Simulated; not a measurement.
A series of calculations on SiHSeF$_{3}$ and related structures

**1. Relaxation**

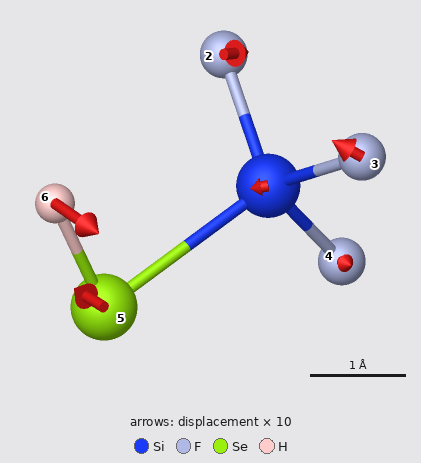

This is a relaxation of SiHSeF3. The starting structure is drawn; red arrows show the displacements, magnified 10 times. The two geometries are superimposed by the best rigid fit.

Style: ball-and-stick. Shown at a tilt.

It is one of the separated products of a reaction.

Level of theory: RKS PBE0-D4/def2-TZVP. Set-up: force threshold 0.005 eV/Å; at most 200 steps.

**Describe the change and its energy.**

Over 8 accepted moves (9 points after the start) the energy falls by 0.15 kcal/mol. The largest force component goes from 0.47 to 0.00081 eV/Å. The line search rejected the trial step at point 8 of the run, counted from 0. The H atom moves most after the best rigid fit: 0.081 Å. By element the largest moves are H 0.081 Å, Se 0.059 Å, F 0.044 Å, Si 0.019 Å. Near-neighbour distances that change, for instance: Se–Si 2.247 → 2.231 Å. Cost: 18 s on 8 threads of Arm Neoverse V1, on a shared host.

**2. Relaxation**

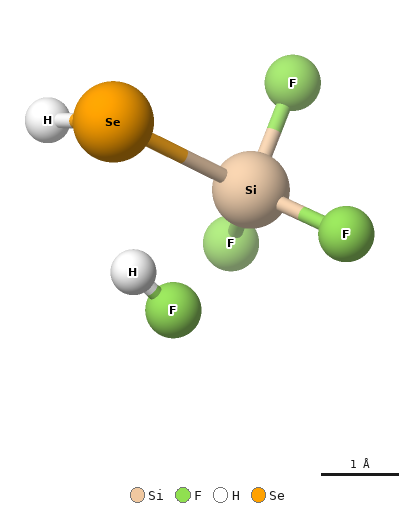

Starting structure of SiH2SeF4 (started from a transition state, displaced along its imaginary mode). A ball-and-stick model, seen from a free direction.

The calculation used RKS PBE0-D4/def2-TZVP.

Input
```yaml
crystal:
  periodic: [false, false, false]
  atoms:
    - {symbol: Si, position_ang: [-0.703363, -0.001299, -0.242150]}
    - {symbol: F, position_ang: [1.050532, -0.689100, -0.988862]}
    - {symbol: F, position_ang: [-1.011925, -1.527807, 0.061078]}
    - {symbol: F, position_ang: [-1.878006, 0.691489, 0.549755]}
    - {symbol: F, position_ang: [-1.024825, 0.432230, -1.728752]}
    - {symbol: H, position_ang: [1.455362, -0.218835, -0.486569]}
    - {symbol: Se, position_ang: [1.054608, 1.166223, 0.890587]}
    - {symbol: H, position_ang: [1.057617, 0.147201, 1.944811]}
basis:
  gaussian: {orbitals: def2-TZVP}
hamiltonian: {xc: pbe0, dispersion: d4}
relax: {f_tol: 0.005, max_steps: 200}
```

Run as
```bash
dft run in.yaml --threads 8 --pin off --events-out ev --progress --plain --max-ram 19148MiB
```

### What does the optimiser find from here?

After 25 accepted moves (27 points after the start) the energy has fallen by 40.6 kcal/mol. Largest force component: 9.5 eV/Å at the start, 0.0018 eV/Å at the end. The line search rejected the trial steps at points 10, 12 of the run, counted from 0. The atom that moves furthest after the best rigid fit is F2 (1.41 Å). By element the largest moves are F 1.41 Å, H 0.66 Å, Si 0.53 Å, Se 0.34 Å. Some distances before and after: Si1–F2 2.027 → 3.947 Å, Si1–H6 2.183 → 3.287 Å, F2–Se7 2.641 → 3.336 Å, H6–Se7 1.994 → 2.412 Å. Among the angles between lasting bonds that change: F4–Si1–Se7 95.5° → 112.0°, F5–Si1–Se7 117.4° → 107.3°, F3–Si1–Se7 121.4° → 112.2°. Among other motions, groups turn about Si1–Se7 by about 20°.

Step by step:

| step | E − E(0), kcal/mol | largest force component, eV/Å | note |
| --- | --- | --- | --- |
| 0 | 0.00 | 9.4943 |  |
| 1 | -26.33 | 0.6108 |  |
| 2 | -29.24 | 1.3044 |  |
| 3 | -33.98 | 0.8128 |  |
| 4 | -36.83 | 0.8123 |  |
| 5 | -38.23 | 1.1452 |  |
| 6 | -39.81 | 0.4015 |  |
| 7 | -40.07 | 0.4185 |  |
| 8 | -40.44 | 0.1472 |  |
| 9 | -40.52 | 0.0674 |  |
| 10 | -40.14 | 0.9364 | rejected |
| 11 | -40.57 | 0.0278 |  |
| 12 | -40.56 | 0.2485 | rejected |
| 13 | -40.59 | 0.0453 |  |
| 14 | -40.60 | 0.0577 |  |
| 15 | -40.60 | 0.0692 |  |
| 16 | -40.61 | 0.0510 |  |
| 17 | -40.61 | 0.0360 |  |
| 18 | -40.61 | 0.0225 |  |
| 19 | -40.61 | 0.0185 |  |
| 20 | -40.61 | 0.0156 |  |
| 21 | -40.61 | 0.0165 |  |
| 22 | -40.61 | 0.0141 |  |
| 23 | -40.61 | 0.0104 |  |
| 24 | -40.61 | 0.0063 |  |
| 25 | -40.61 | 0.0081 |  |
| 26 | -40.61 | 0.0071 |  |
| 27 | -40.62 | 0.0018 |  |

Final geometry:

```xyz
8

Si   -1.1295    0.2352   -0.0269
F     2.3436   -1.2038   -1.2291
F    -1.1178   -1.3336   -0.0103
F    -2.3211    0.6961    0.8871
F    -1.3893    0.7449   -1.4878
H     1.9984   -0.5549   -0.6585
Se    0.8306    1.1055    0.6443
H     0.7849    0.3107    1.8809
```

After the run, drawn alike:

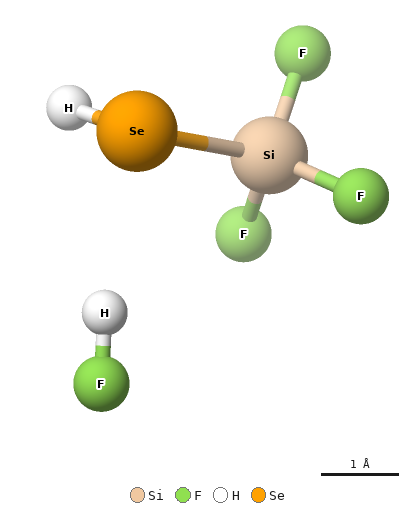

**3. Reaction**

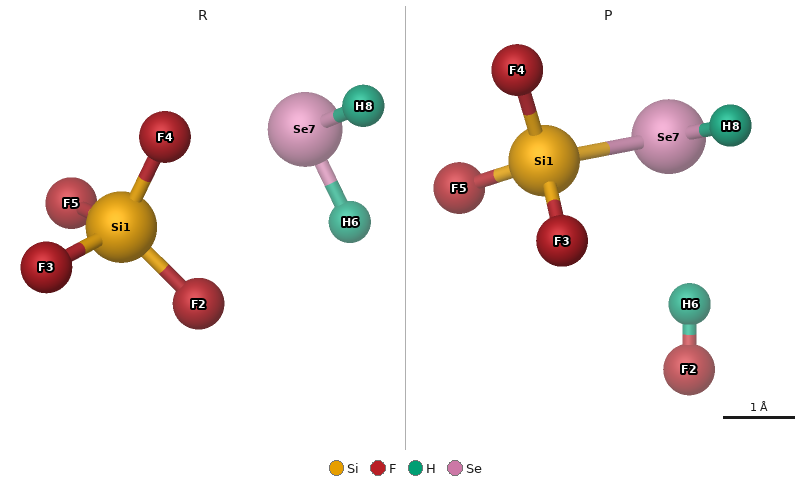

Reactant (R) and product (P) of one elementary step of SiH2SeF4. The picture is a ball-and-stick view, seen at a tilt.

Stationary points at PBE0-D4/def2-TZVP, single-point energies with CAM-B3LYP-D4, B2PLYP, B97M-V, CCSD(T)/CBS, wB97X-V, BLYP-D4 (def2-TZVPP where no basis is named). The energies are electronic, without zero-point or thermal terms, and both ends are the relaxed geometries reached downhill from the saddle, with any fragments still in contact. CCSD(T)/CBS stands for a frozen-core estimate: MP2 correlation extrapolated from def2-TZVPP and def2-QZVPP, CCSD(T) minus MP2 from the smaller set.

Q: What is the transition state like, and how high is the barrier?

A: Counted by bonded pieces, R holds H₂Se + SiF₄ and P holds HF + SiHSeF₃. From R over the saddle to P, bonds form: Si1–Se7 (3.76 → 2.46 → 2.25 Å), F2–H6 (3.30 → 1.24 → 0.93 Å). Bonds break: Si1–F2 (1.56 → 1.83 → 3.95 Å), H6–Se7 (1.47 → 1.67 → 2.41 Å). The saddle has one imaginary mode, 850i cm⁻¹. The end R keeps a soft imaginary mode of 22i cm⁻¹, so it isn't quite a minimum. With CAM-B3LYP-D4 the barrier is 46.5 kcal/mol from R and 23.8 kcal/mol from P, and P lies 22.7 kcal/mol above R.

```tsv
level	barrier from R (kcal/mol)	barrier from P (kcal/mol)	P less R (kcal/mol)
CAM-B3LYP-D4	46.5	23.8	22.7
B2PLYP	47.2	25.2	22.0
B97M-V	46.6	23.1	23.5
CCSD(T)/CBS	46.9	25.9	21.0
wB97X-V	45.3	24.2	21.1
BLYP-D4	41.7	22.1	19.6
```

Against CCSD(T)/CBS, B97M-V comes closest on the barrier from R (−0.3 kcal/mol) and BLYP-D4 misses most (−5.2 kcal/mol).

The saddle point in the same view, with dashed sticks for the bonds that form or break:

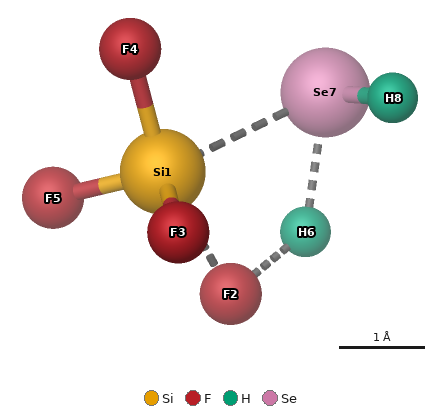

Limits of the set-up: the start holds two separate molecules, 3.3 Å apart at their closest, whose relative position is a soft coordinate.
